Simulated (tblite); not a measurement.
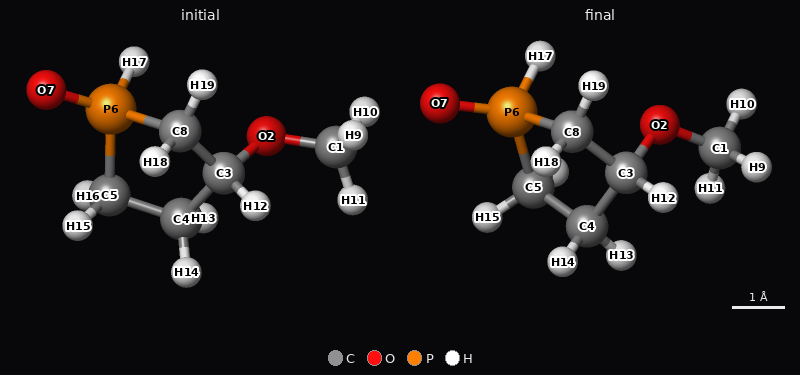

The structure of C5H11O2P before (left) and after (right) a relaxation, at one scale.

The picture is a ball-and-stick view, seen from a free direction.

Level of theory: tblite, GFN2-xTB geometry optimisation, gas phase. 

### What changed between the two?

The largest move after the best rigid fit is that of H16, 1.39 Å. By element the largest moves are H 1.39 Å, C 0.56 Å, O 0.45 Å, P 0.08 Å. Among the contacts that change: O2–C3 1.364 → 1.412 Å, C3–C4 1.491 → 1.537 Å, C4–C5 1.490 → 1.530 Å, C4–H13 1.125 → 1.090 Å. Among the angles between lasting bonds that change: O2–C3–C8 114.3° → 104.7°, C8–C3–H12 106.4° → 112.9°, C3–C4–C5 112.8° → 106.8°. Groups turn about C4–C5 by about 50°, O2–C3 by about 45°, C3–C4 by about 45°. The energy falls by 57.6 kJ/mol in 113 geometry steps.

Cost: the GFN2-xTB geometry optimisation behind this (19 atoms in its input) took 0.78 s on one thread of Arm Neoverse V1, with a peak memory of 0.18 GiB. The host was shared, so the time is rough.
